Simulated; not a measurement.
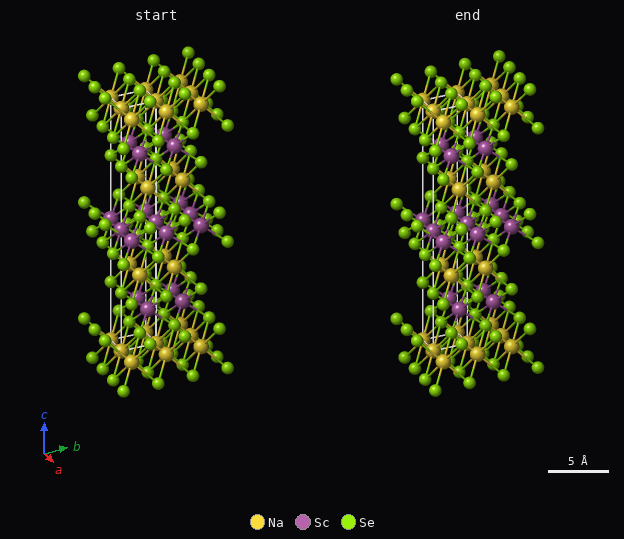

The structure of solid NaScSe2 (a generated structure, set up in R-3m) before (left) and after (right) a relaxation, at one scale.

The picture is a ball-and-stick view of the conventional cell (3 times the calculation's cell), repeated 2 × 2 × 1 with one cell outlined, seen slightly off an axis. Lengths and directions refer to the drawn axes.

The calculation used DFT, PBEsol, plane waves, PAW.

The input:
```yaml
crystal:
  lattice:
    - [1.9710977558, 1.1380138199, 6.9547240563]
    - [-1.9710977558, 1.1380138199, 6.9547240563]
    - [0.0, -2.2760276398, 6.9547240563]
  atoms:
    - { symbol: Na, position: [1.0, 0.0, 0.0] }
    - { symbol: Sc, position: [0.5, 0.5, 0.5] }
    - { symbol: Se, position: [0.2393136628, 0.2393136628, 0.2393136628] }
    - { symbol: Se, position: [0.7606863372, 0.7606863372, 0.7606863372] }
kpoints:
  mp_grid: { grid: [8, 8, 8] }
hamiltonian:
  xc: pbesol
scf:
  occupations: { method: fermi_dirac, width: 0.02 }
relax:
  f_tol: 0.005
  cell: {}
output:
  write_density: true
  write_potential: true
  elf: true
  volumetric_format: npy
```

Launched with:
```bash
dft run input.yaml --threads 2 --pin off --max-ram 2211MiB --backend cpu --events-out ev --progress --plain --runs-dir out
```

**Summarise the run.**

The energy falls by 6.8 meV per atom in 4 accepted moves (5 points after the start). Largest force component: 0.17 eV/Å at the start, 0.00014 eV/Å at the end. The pressure goes from −2.22 to 0.01 GPa. At 1 point the geometry stayed and the basis and grid were re-selected for the new cell (energy shift of 0.1 meV per atom at most each time). The largest moves relative to the cell, 0.006 Å, are those of Se3 and Se4. Se4 goes along −c. Na and Sc stay in place. Cell: a = b 3.942 → 3.884 Å (−1.5 %), c 20.864 → 20.603 Å (−1.3 %). Volume −4.2 %. Among the contacts that change: Na1–Se3 3.005 → 2.959 Å, Sc2–Se3 2.735 → 2.699 Å. The space group stays R-3m (No. 166).

Run time: the PBEsol relaxation behind this (4 atoms in its input) took 25 s (wall time) on 2 threads of Arm Neoverse V2, with a peak memory of 0.49 GiB. The host was shared, and the program was a development build.
